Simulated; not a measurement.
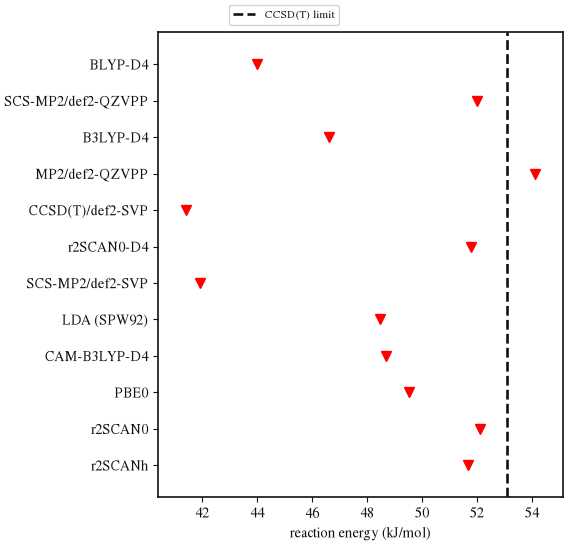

Electronic reaction energy of C₂H₄FI (CC(F)I) + CH₅NZn (C[NH][ZnH]) → C₂H₇NZn (C[N](C)[ZnH]) + CH₂FI (FCI) (SMILES in brackets) at several levels (functionals in def2-TZVPP unless a basis is named), isolated molecules at PBE0-D4 triple-zeta geometries, minima by their frequencies, no zero-point or thermal terms. The line is frozen-core CCSD(T) at the basis limit (MP2 extrapolated from triple and quadruple zeta, plus CCSD(T) less MP2 in a smaller set). Choice of cores on heavy atoms: Zn/Cu 3s3p. No dispersion term is added to PBE0, r2SCAN0 and r2SCANh. The distance of SCS-MP2/def2-QZVPP, MP2/def2-QZVPP, CCSD(T)/def2-SVP and SCS-MP2/def2-SVP to the limit includes basis error. Core potentials past Kr.

### What do zero-point energy and temperature add?

Zero-point change 0.2 kJ/mol; at 298.15 K and 1 bar the CCSD(T) limit plus thermal terms gives an enthalpy of reaction of 52.8 and a free energy of 55.7 kJ/mol (harmonic PBE0-D4 modes, ideal gas).

### Give the values.

| level | kJ/mol | less CCSD(T) limit |
| --- | --- | --- |
| BLYP-D4 | 44.0 | −9.1 |
| SCS-MP2/def2-QZVPP | 52.0 | −1.1 |
| B3LYP-D4 | 46.6 | −6.5 |
| MP2/def2-QZVPP | 54.1 | 1.0 |
| CCSD(T)/def2-SVP | 41.4 | −11.7 |
| r2SCAN0-D4 | 51.8 | −1.3 |
| SCS-MP2/def2-SVP | 41.9 | −11.2 |
| LDA (SPW92) | 48.5 | −4.6 |
| CAM-B3LYP-D4 | 48.7 | −4.4 |
| PBE0 | 49.5 | −3.6 |
| r2SCAN0 | 52.1 | −1.0 |
| r2SCANh | 51.7 | −1.4 |
| CCSD(T) limit | 53.1 | 0.0 |

Known limits of this run: no scalar relativity up to krypton; outer-core shells are correlated without core-valence functions, which makes the correlated values less sure; spin-orbit coupling is left out, and with I it can shift these values.
